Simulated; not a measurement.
# Ti₂₄O₄₈H (charge +1): single-point calculation (part 1 of 2)

Ti₂₄O₄₈H (defect cell, 73 atoms in the cell, total charge +1), computed with DFT, HSE06, PAW, plane waves (unnamed code).

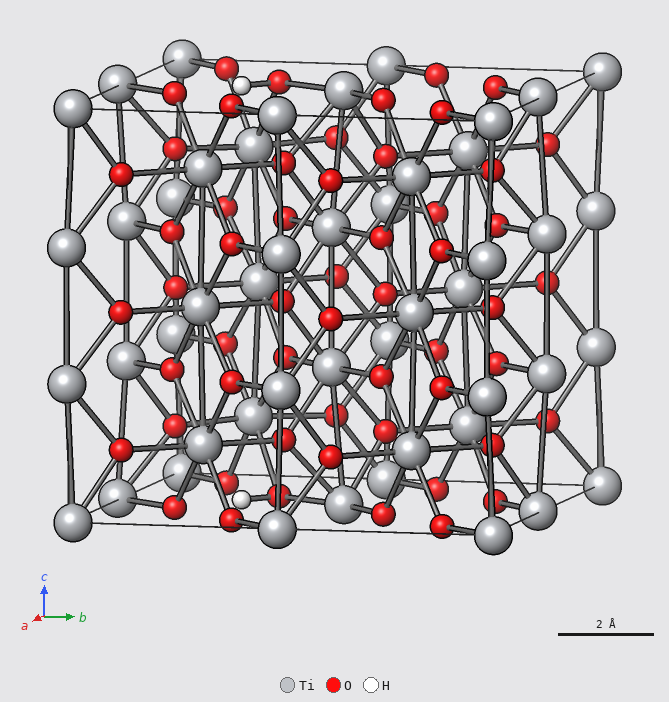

Figure 1. The structure (ball-and-stick view of the cell of the calculation, seen slightly off an axis).

**The input**
```yaml
crystal:
  lattice:
    - [9.182828, 0.000000, 0.000000]
    - [0.000000, 9.182828, 0.000000]
    - [0.000000, 0.000000, 8.816612]
  atoms:
    - { symbol: Ti, position: [0.989881, 0.008287, 0.998284] }
    - { symbol: Ti, position: [0.997891, 0.995573, 0.333562] }
    - { symbol: Ti, position: [0.998289, 0.994790, 0.662870] }
    - { symbol: Ti, position: [0.002575, 0.497203, 0.998825] }
    - { symbol: Ti, position: [0.997579, 0.504532, 0.334083] }
    - { symbol: Ti, position: [0.996501, 0.505104, 0.663140] }
    - { symbol: Ti, position: [0.501103, 0.987604, 0.998248] }
    - { symbol: Ti, position: [0.496282, 0.006875, 0.329670] }
    - { symbol: Ti, position: [0.495687, 0.007603, 0.667151] }
    - { symbol: Ti, position: [0.499703, 0.525045, 0.999249] }
    - { symbol: Ti, position: [0.501510, 0.496261, 0.330587] }
    - { symbol: Ti, position: [0.501808, 0.496079, 0.667868] }
    - { symbol: Ti, position: [0.239142, 0.242503, 0.172385] }
    - { symbol: Ti, position: [0.252099, 0.259425, 0.498571] }
    - { symbol: Ti, position: [0.238257, 0.243396, 0.824579] }
    - { symbol: Ti, position: [0.241798, 0.754660, 0.166986] }
    - { symbol: Ti, position: [0.259632, 0.747556, 0.498806] }
    - { symbol: Ti, position: [0.241791, 0.754134, 0.830436] }
    - { symbol: Ti, position: [0.745904, 0.254713, 0.165270] }
    - { symbol: Ti, position: [0.753654, 0.249712, 0.498878] }
    - { symbol: Ti, position: [0.746258, 0.254152, 0.832575] }
    - { symbol: Ti, position: [0.755832, 0.752021, 0.167571] }
    - { symbol: Ti, position: [0.734781, 0.753732, 0.498206] }
    - { symbol: Ti, position: [0.755148, 0.752139, 0.829139] }
    - { symbol: O, position: [0.149524, 0.155391, 0.998549] }
    - { symbol: O, position: [0.150498, 0.152908, 0.334276] }
    - { symbol: O, position: [0.150685, 0.152829, 0.662748] }
    - { symbol: O, position: [0.149385, 0.655047, 0.998465] }
    - { symbol: O, position: [0.150391, 0.654483, 0.332019] }
    - { symbol: O, position: [0.150884, 0.653987, 0.665016] }
    - { symbol: O, position: [0.643841, 0.159862, 0.998543] }
    - { symbol: O, position: [0.649875, 0.155804, 0.331931] }
    - { symbol: O, position: [0.650062, 0.155567, 0.665027] }
    - { symbol: O, position: [0.652395, 0.658732, 0.998598] }
    - { symbol: O, position: [0.651441, 0.653853, 0.330798] }
    - { symbol: O, position: [0.650966, 0.654341, 0.666287] }
    - { symbol: O, position: [0.367181, 0.336845, 0.998232] }
    - { symbol: O, position: [0.347372, 0.347188, 0.330764] }
    - { symbol: O, position: [0.347467, 0.347091, 0.666410] }
    - { symbol: O, position: [0.348058, 0.846370, 0.998537] }
    - { symbol: O, position: [0.347062, 0.849019, 0.331420] }
    - { symbol: O, position: [0.346484, 0.849544, 0.665500] }
    - { symbol: O, position: [0.848723, 0.348291, 0.998620] }
    - { symbol: O, position: [0.848101, 0.349430, 0.331683] }
    - { symbol: O, position: [0.848054, 0.349561, 0.665431] }
    - { symbol: O, position: [0.848388, 0.849537, 0.998693] }
    - { symbol: O, position: [0.846907, 0.848419, 0.333294] }
    - { symbol: O, position: [0.847425, 0.847933, 0.664077] }
    - { symbol: O, position: [0.102170, 0.403685, 0.163234] }
    - { symbol: O, position: [0.097929, 0.403816, 0.498536] }
    - { symbol: O, position: [0.102143, 0.403870, 0.833952] }
    - { symbol: O, position: [0.096579, 0.905696, 0.164907] }
    - { symbol: O, position: [0.095829, 0.903901, 0.498395] }
    - { symbol: O, position: [0.096470, 0.905516, 0.832420] }
    - { symbol: O, position: [0.598654, 0.407969, 0.164056] }
    - { symbol: O, position: [0.597369, 0.404165, 0.498591] }
    - { symbol: O, position: [0.598935, 0.407783, 0.832731] }
    - { symbol: O, position: [0.598743, 0.904176, 0.166464] }
    - { symbol: O, position: [0.596647, 0.904375, 0.498615] }
    - { symbol: O, position: [0.598934, 0.904241, 0.830525] }
    - { symbol: O, position: [0.399405, 0.097505, 0.163934] }
    - { symbol: O, position: [0.400317, 0.099484, 0.498349] }
    - { symbol: O, position: [0.399523, 0.097390, 0.833326] }
    - { symbol: O, position: [0.399138, 0.598530, 0.166269] }
    - { symbol: O, position: [0.401587, 0.598291, 0.498342] }
    - { symbol: O, position: [0.399456, 0.598599, 0.831006] }
    - { symbol: O, position: [0.898981, 0.099165, 0.165799] }
    - { symbol: O, position: [0.900743, 0.098546, 0.498711] }
    - { symbol: O, position: [0.899074, 0.099330, 0.831298] }
    - { symbol: O, position: [0.901693, 0.598421, 0.164851] }
    - { symbol: O, position: [0.902305, 0.598543, 0.498512] }
    - { symbol: O, position: [0.901359, 0.598280, 0.832344] }
    - { symbol: H, position: [0.452214, 0.269531, 0.997606] }
  symmetry: { detect: false }
kpoints:
  mp_grid: { grid: [1, 1, 1], shift: [0.25, 0.25, 0.25] }
hamiltonian:
  xc: hse06
total_charge: 1
scf:
  occupations: { method: fermi_dirac, width: 0.01 }
output:
  forces: true
  eigenvalues: true
  populations: true
  charged_corrections: { epsilon: 100 }
  eigenstates: { kpoints: [[0.25, 0.25, 0.25]], e_range: [-6.0, 6.0], localisation: true }
```

Hardware: 8 threads of Intel Xeon, 18 GiB of memory available, shared host.

Launch command:
```bash
dft run in.yaml --threads 8 --pin off --max-ram 17100MiB --runs-dir r --events-out ev --progress --plain
```

**Output**
```
Pseudopotentials: kind: paw
Functional definition: HSE06
  parameter a = 0.25
  parameter omega = 0.11/bohr
  exchange = pbe_x - a*pbe_x_sr(omega) + a*exact_x_sr(omega)
  correlation = pbe_c
Crystal: 73 atoms, lattice volume = 743.455 Å³
Basis set: ecut = 420 eV, 14577 PW (Γ), exchange–correlation on 128×128×120 points (8 copies of the dense FFT grid, shifted against one another)
Bands: 361, of which v1, the nominal top of the filled ones, is band 288 counted from 1 (287 counted from 0)
Symmetry: 1 space group operations
k-points: 1
Non-local potential: Ti, projectors of the file, l = 0: 3, l = 1: 2, l = 2: 3, l = 3: 1
Non-local potential: O, projectors of the file, l = 0: 2, l = 1: 2, l = 2: 1
Non-local potential: H, projectors of the file, l = 0: 2, l = 1: 1
PAW form: soft (Blöchl's): semilocal exchange-correlation on the pseudo side does not see the compensation charge
PAW frozen core: Ti, regenerated for the run's functional, and the local potential with it (the file was generated under x = pbe(κ = 0.804, μ = 0.2195149727645171), c = pbe(β = 0.06672455060314922))
PAW frozen core: O, regenerated for the run's functional, and the local potential with it (the file was generated under x = pbe(κ = 0.804, μ = 0.2195149727645171), c = pbe(β = 0.06672455060314922))
PAW one-centre angular grid: Ti, 590 points (default); XC on 64 Gauss nodes
PAW one-centre angular grid: O, 110 points (default); XC on 96 Gauss nodes
PAW one-centre angular grid: H, 110 points (default); XC on 64 Gauss nodes
Initial density: superposition of atomic densities (neutral atoms scaled as one to the charged cell's electrons: chi_scale 0, normalization atom), corrected by the library's trained network
Initial wavefunctions: pseudopotential atomic-orbital guess
Functional: x = pbe(κ = 0.804, μ = 0.2195149727645171), c = pbe(β = 0.06672455060314922), warm-up for x = pbe(κ = 0.804, μ = 0.2195149727645171) + 0.25 (exact − pbe) at short range (hse, ω = 0.20786987370883472 Å⁻¹), c = pbe(β = 0.06672455060314922); HSE06 as pw.x's `hse` composes it (authors' and Libxc's form: `xc: wpbeh`)
SCF iter   1: F=—  HF=-87354.094178 eV  |F-HF|=—  |Δ(HF+E_count)|=         —  Δρ=4.26e-3  dr2=1.37e-1  ethr=1.77e-3  ⟨swp⟩=5.0  Hψ=1470  notcnv=0
preconditioner: auto → none  [insulator: Δε(μ)=2.228 eV  Ē_g=9.549 eV  σ=0.010 eV  W_gap=1.00  n_scr=234 (ndim 8)  ℏωp=26.7 eV  f_vac=0.017  D(μ)=0.00/eV (n_scr^D=0)]
SCF iter   2: F=—  HF=-87354.122695 eV  |F-HF|=—  |Δ(HF+E_count)|=   2.85e-2  Δρ=5.16e-3  dr2=2.26e-1  ethr=2.38e-5  ⟨swp⟩=6.0  Hψ=1281  notcnv=0
SCF iter   3: F=—  HF=-87354.088495 eV  |F-HF|=—  |Δ(HF+E_count)|=   3.42e-2  Δρ=1.46e-3  dr2=2.22e-2  ethr=2.38e-5  ⟨swp⟩=6.0  Hψ=1093  notcnv=0
SCF iter   4: F=—  HF=-87354.090304 eV  |F-HF|=—  |Δ(HF+E_count)|=   1.81e-3  Δρ=9.59e-4  dr2=1.56e-2  ethr=3.86e-6  ⟨swp⟩=6.0  Hψ=1016  notcnv=0  defer=1
iter 5 solved again at ethr=8.48e-8 eV; its pass at ethr=2.70e-6 eV (dr2=4.88e-4 eV) is discarded
SCF iter   5: F=-87354.088948 eV  HF=-87354.088479 eV  |F-HF|=4.69e-4  |Δ(HF+E_count)|=   1.83e-3  Δρ=3.11e-4  dr2=3.21e-4  ethr=8.48e-8  ⟨swp⟩=5.0  Hψ=1708  notcnv=0
eigensolver tolerance schedule: the retry pair's looser diagonalisation over-reported the residual by 0.52 of it (diagonalisation noise at 0.55 of the residual, at the tolerance the schedule requests for it); recorded, not acted on — ethr = c·dr2/N_el stays at c = 1.0e-1
SCF 1 stopped early in 5 iterations: F = -87354.088948 eV  dr2 = 3.21e-4
  greatest PAW one-centre occupation: 0.999 electrons in one spin orbital (limit 2), on the Ti atom at site 3 (counted from 0), in its partial waves of l = 0
Initial density: handed on by an earlier stage of this run
Initial wavefunctions: those handed on with the density
Functional: x = pbe(κ = 0.804, μ = 0.2195149727645171) + 0.25 (exact − pbe) at short range (hse, ω = 0.20786987370883472 Å⁻¹), c = pbe(β = 0.06672455060314922); HSE06 as pw.x's `hse` composes it (authors' and Libxc's form: `xc: wpbeh`)
Exchange kernel: α = 0.2500, screened, ω = 0.2079 Å⁻¹, Wigner–Seitz truncation, v(0) = 853.4098 eV·Å³, q-mesh 1×1×1, nearest image of the exchange supercell L = 8.82 Å, pair-density grid 45×45×45, without the augmentation charges, whose exchange is taken in its separable form (sized by the pseudopotential files, 64×64×60 at the most), smooth part of the exchange summed in real space on grids 42×52
Frozen-core exchange: fock
SCF iter   1: F=—  HF=-87340.019653 eV  |F-HF|=—  |Δ(HF+E_count)|=         —  Δρ=3.58e-2  dr2=1.32e1  ethr=5.57e-7  ⟨swp⟩=7.0  Hψ=1957  notcnv=0
preconditioner: auto → none  [insulator: Δε(μ)=4.646 eV  Ē_g=12.591 eV  σ=0.010 eV  W_gap=1.00  n_scr=234 (ndim 8)  ℏωp=26.7 eV  f_vac=0.019  D(μ)=0.00/eV (n_scr^D=0)]
SCF iter   2: F=—  HF=-87338.428050 eV  |F-HF|=—  |Δ(HF+E_count)|=    1.59e0  Δρ=3.63e-2  dr2=9.59e0  ethr=5.57e-7  ⟨swp⟩=6.0  Hψ=1873  notcnv=0
SCF iter   3: F=—  HF=-87336.457794 eV  |F-HF|=—  |Δ(HF+E_count)|=    1.97e0  Δρ=5.03e-3  dr2=2.64e-1  ethr=5.57e-7  ⟨swp⟩=6.0  Hψ=1649  notcnv=0
SCF iter   4: F=—  HF=-87337.030953 eV  |F-HF|=—  |Δ(HF+E_count)|=   5.73e-1  Δρ=4.51e-3  dr2=2.23e-1  ethr=5.57e-7  ⟨swp⟩=5.0  Hψ=1582  notcnv=0
SCF iter   5: F=—  HF=-87336.982787 eV  |F-HF|=—  |Δ(HF+E_count)|=   4.82e-2  Δρ=1.50e-3  dr2=4.73e-2  ethr=5.57e-7  ⟨swp⟩=5.0  Hψ=1526  notcnv=0
SCF iter   6: F=—  HF=-87336.975060 eV  |F-HF|=—  |Δ(HF+E_count)|=   7.73e-3  Δρ=6.89e-4  dr2=1.86e-3  ethr=5.57e-7  ⟨swp⟩=4.0  Hψ=1225  notcnv=0
SCF iter   7: F=—  HF=-87336.982044 eV  |F-HF|=—  |Δ(HF+E_count)|=   6.98e-3  Δρ=4.00e-4  dr2=1.23e-3  ethr=2.23e-7  ⟨swp⟩=4.0  Hψ=1285  notcnv=0
SCF iter   8: F=-87336.981577 eV  HF=-87336.981796 eV  |F-HF|=2.19e-4  |Δ(HF+E_count)|=   2.48e-4  Δρ=1.28e-4  dr2=2.50e-4  ethr=2.10e-7  ⟨swp⟩=4.0  Hψ=813  notcnv=0
SCF 2 stopped early in 8 iterations: F = -87336.981577 eV  dr2 = 2.50e-4
  Residual-converged pass: ⟨swp⟩=4.0  Hψ=1122  notcnv=0  max |occ|·‖R‖ = 6.2e-6 eV (tolerance 6.7e-6 eV)  dr2=2.61e-4  dr2_onsite=1.00e-5  max |Δocc| = 0.0e0
  greatest PAW one-centre occupation: 1.000 electrons in one spin orbital (limit 2), on the Ti atom at site 3 (counted from 0), in its partial waves of l = 0
hybrid outer 1: dexx = +6.459e-1 eV, tail = 1.48e-3 eV
SCF iter   1: F=—  HF=-87336.969344 eV  |F-HF|=—  |Δ(HF+E_count)|=         —  Δρ=1.63e-4  dr2=1.68e-4  ethr=1.29e-6  ⟨swp⟩=6.0  Hψ=990  notcnv=0
preconditioner: auto → none  [insulator: Δε(μ)=3.807 eV  Ē_g=11.848 eV  σ=0.010 eV  W_gap=1.00  n_scr=234 (ndim 8)  ℏωp=26.7 eV  f_vac=0.020  D(μ)=0.00/eV (n_scr^D=0)]
SCF iter   2: F=—  HF=-87336.969306 eV  |F-HF|=—  |Δ(HF+E_count)|=   3.78e-5  Δρ=4.07e-5  dr2=1.08e-5  ethr=2.73e-8  ⟨swp⟩=4.0  Hψ=815  notcnv=0
SCF iter   3: F=—  HF=-87336.969350 eV  |F-HF|=—  |Δ(HF+E_count)|=   4.40e-5  Δρ=3.79e-5  dr2=1.36e-5  ethr=1.03e-9  ⟨swp⟩=4.0  Hψ=1288  notcnv=0
SCF iter   4: F=—  HF=-87336.969348 eV  |F-HF|=—  |Δ(HF+E_count)|=   2.41e-6  Δρ=1.90e-5  dr2=4.04e-6  ethr=1.03e-9  ⟨swp⟩=4.0  Hψ=969  notcnv=0
SCF iter   5: F=—  HF=-87336.969347 eV  |F-HF|=—  |Δ(HF+E_count)|=   9.18e-7  Δρ=4.38e-6  dr2=2.33e-7  ethr=6.67e-10  ⟨swp⟩=3.0  Hψ=766  notcnv=0
SCF iter   6: F=—  HF=-87336.969348 eV  |F-HF|=—  |Δ(HF+E_count)|=   1.32e-6  Δρ=5.01e-6  dr2=9.13e-8  ethr=2.17e-11  ⟨swp⟩=5.0  Hψ=1314  notcnv=0
SCF iter   7: F=—  HF=-87336.969348 eV  |F-HF|=—  |Δ(HF+E_count)|=   2.55e-8  Δρ=1.61e-6  dr2=3.14e-8  ethr=1.54e-11  ⟨swp⟩=4.0  Hψ=782  notcnv=0
SCF iter   8: F=—  HF=-87336.969348 eV  |F-HF|=—  |Δ(HF+E_count)|=   1.29e-7  Δρ=2.29e-6  dr2=2.70e-8  ethr=4.30e-12 (applied; sched 1.86e-12)  ⟨swp⟩=6.0  Hψ=1166  notcnv=0
SCF iter   9: F=-87336.969348 eV  HF=-87336.969348 eV  |F-HF|=8.44e-10  |Δ(HF+E_count)|=   7.25e-9  Δρ=4.88e-7  dr2=2.95e-9  ethr=8.27e-12 (applied; sched 1.86e-12)  ⟨swp⟩=3.0  Hψ=704  notcnv=0
SCF 3 converged in 9 iterations: F = -87336.969348 eV  dr2 = 2.95e-9
  Residual-converged pass: ⟨swp⟩=3.0  Hψ=666  notcnv=0  max |occ|·‖R‖ = 2.2e-6 eV (tolerance 2.7e-6 eV)  dr2=3.14e-9  dr2_onsite=1.09e-10  max |Δocc| = 0.0e0
```

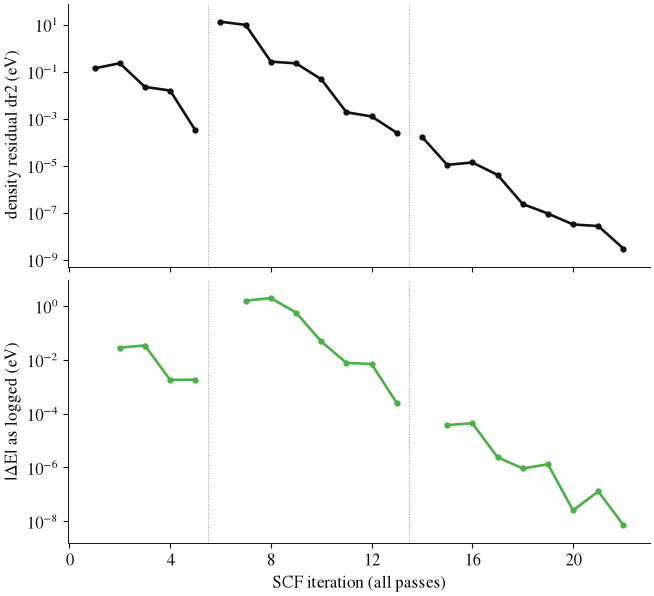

Figure 2. Convergence of the self-consistent field: density residual dr2 and size of the energy change against the SCF iteration. The run starts with a semilocal functional; after that each stretch between dotted lines is one SCF of the hybrid functional between two exact rebuilds of the exchange operator by the outer loop. Early passes are stopped at a loose threshold. The passes take 5, 8 and 9 iterations.
